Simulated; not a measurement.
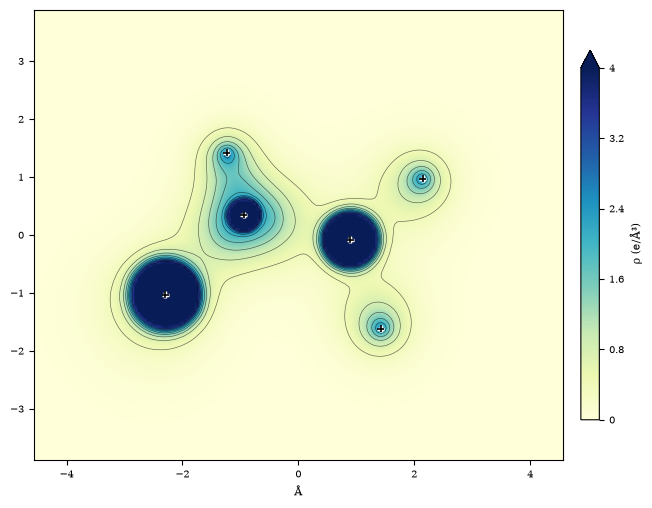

The electron density on a plane through atoms (crosses mark nuclei in the plane).

The calculation used isolated molecule in a Gaussian basis; Kohn-Sham density functional theory, functional PBE0.

Candidates:
A. CH2AlS (doublet)
B. CH4AlNSn
C. CH3AlGa (charge −1)

Q: Which candidate gave the map?

A: Candidate C: CH3AlGa on the molecular plane, which holds C, Al, Ga and H. C–Al (1.88 Å): ρ is about 0.74 e/Å³ halfway. C–Ga (1.94 Å): the density is about 0.79 e/Å³ at the midpoint.

Timing: 3 timed runs behind this (inputs of 5 to 8 atoms) needed 9.9 to 31 s of wall time each, on 1 to 2 threads of AMD EPYC (Zen 3). The hosts were shared, so the times are rough. The program was a development build.
